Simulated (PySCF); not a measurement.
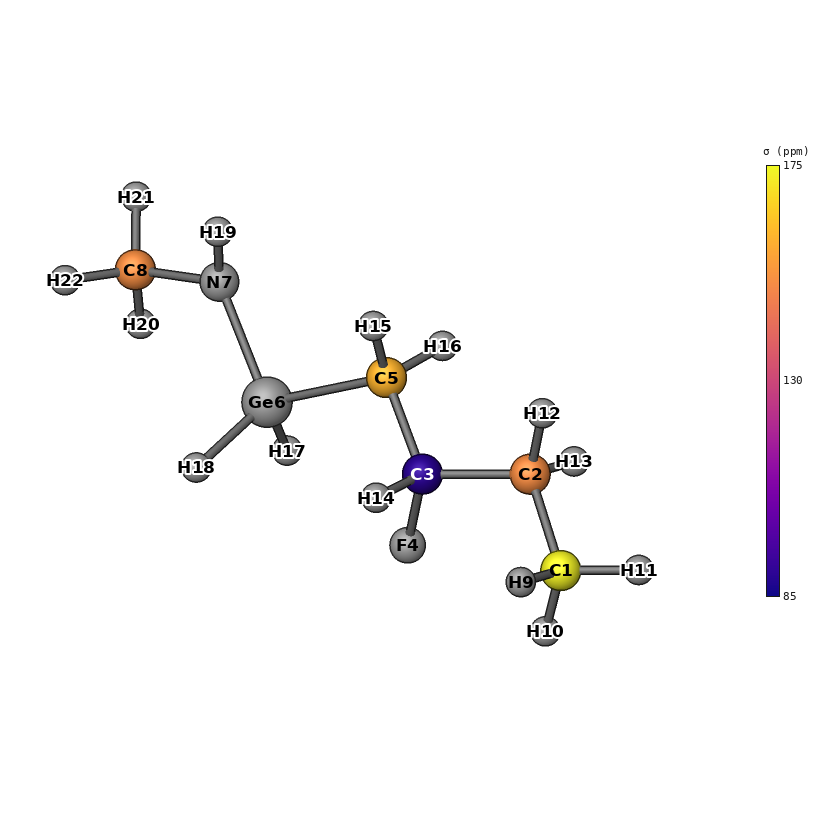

Atoms are coloured by their isotropic NMR shieldings (C only, the others grey). The geometry was computed by an optimisation with GFN2-xTB. No frequency run is at hand to confirm it as a minimum. Method: GIAO PBE0/pcSseg-1 NMR shielding, non-relativistic, gas phase (PySCF 2.14.0).

List the isotropic NMR shieldings of the C atoms.

| atom | σ (ppm) |
| --- | --- |
| C1 | 173.5 |
| C2 | 150.5 |
| C3 | 89.6 |
| C5 | 160.2 |
| C8 | 150.9 |

The geometry is semi-empirical. Around Ge such bond lengths and angles can be off by a tenth of an ångström or more and by several degrees, and values that hang on the shape move with them.

Run time: the PBE0/pcSseg-1 NMR shielding run behind this (22 atoms in its input) took 41 s (wall time) on one thread of Arm Neoverse V2, with a peak memory of 1.1 GiB. The host was shared, so the time is rough.
